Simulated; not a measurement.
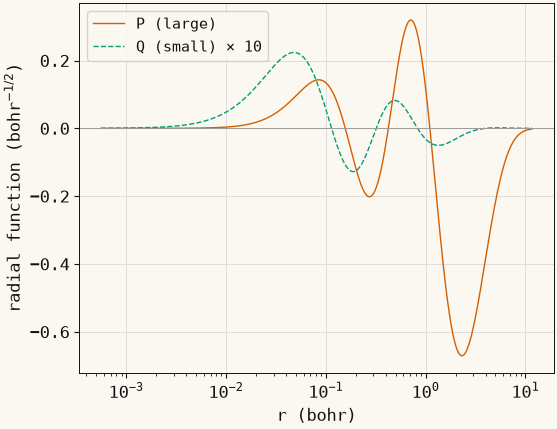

The Th⁺ ion in the configuration [Rn] 6d1 7s2 (6d3/2: 1). Theory: Dirac Kohn-Sham, LDA (Slater exchange, Perdew-Wang correlation), spin-unpolarised, spherical densities, finite nucleus (computed with the in-house radial solver).

The plot shows the large and small radial components of the 6d3/2 spinor.

Q: Describe it and give its main numbers.

Answer: The spinor has κ = 2: the large component has l = 2 and 3 radial nodes (r = 0.157, 0.423 and 1.10 bohr), the small one has l = 1. The small component carries 0.0081 % of the norm; ⟨r⟩ = 2.80 bohr and the eigenvalue is −9.98 eV.

Timing: the run behind this took 0.2 s of wall time on one thread (processor not recorded).
